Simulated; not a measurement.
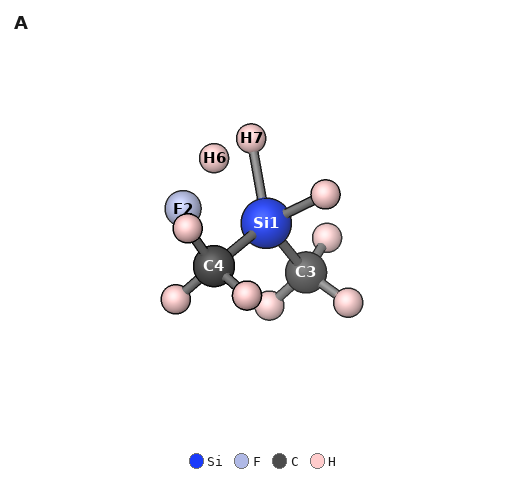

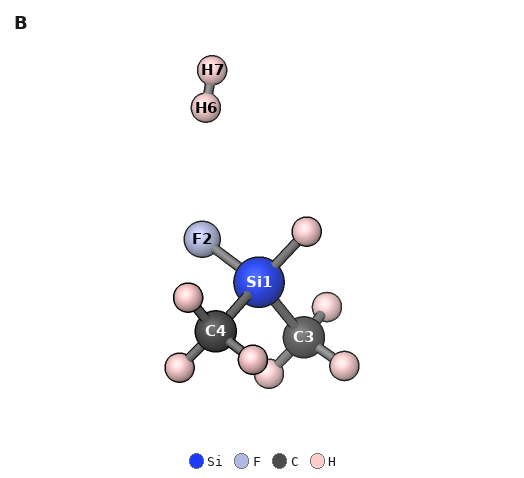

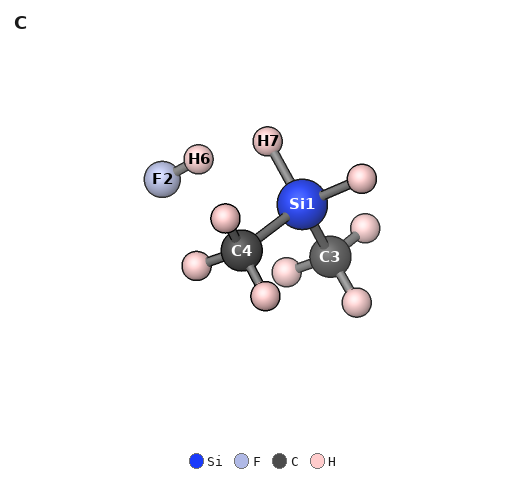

Three stationary points along one reaction path, in mixed order. Sticks follow a distance rule, so a partial bond may show as a full stick or not at all. Charge 0, singlet. Geometries: PBE0-D4/def2-TZVP; all other levels are single points on them, and energies count from the start as drawn. Program: an electronic-structure code. In CBS estimates cores are frozen, and CCSD(T) − MP2 is taken in the smaller basis.

Which panel shows the transition state?

A.

Which bonds form and which break from B to C?

Formed: Si1–H7, F2–H6; broken: Si1–F2, H6–H7. At the saddle point Si1···H7 is 1.72 Å, F2···H6 is 1.22 Å, Si1···F2 is 2.00 Å, H6···H7 is 0.95 Å.

Give the electronic barrier and the reaction energy from B to C in kJ/mol (no zero-point energy) with CCSD(T)/CBS (MP2 limit from def2-TZVPP and def2-QZVPP plus CCSD(T) − MP2); RHF/STO-3G; RHF-CCSD(T) (frozen core)/def2-TZVPP; BHLYP-D4/def2-TZVPP.

```json
{"level": "CCSD(T)/CBS (MP2 limit from def2-TZVPP and def2-QZVPP plus CCSD(T) − MP2)", "barrier": "257.3", "reaction energy": "+115.5"}
{"level": "RHF/STO-3G", "barrier": "448.3", "reaction energy": "+87.5"}
{"level": "RHF-CCSD(T) (frozen core)/def2-TZVPP", "barrier": "259.2", "reaction energy": "+112.8"}
{"level": "BHLYP-D4/def2-TZVPP", "barrier": "271.1", "reaction energy": "+118.7"}
```

Timing: 9 of the runs behind this (inputs of 13 atoms) took 0.25 s to 4.1 min of wall time each (median 4.9 s), on 4 threads of AMD EPYC. Of these: BHLYP-D4/def2-TZVPP (3 runs), 4.1 to 5.5 s each; CCSD(T)/def2-TZVPP (3 runs), 3.5 to 4.1 min each. Launch command: `dft run in.yaml --threads 4 --pin off --events-out ev --progress --plain --max-ram 9574MiB`. This isn't a like-for-like benchmark. The hosts were shared, and the program was a development build.
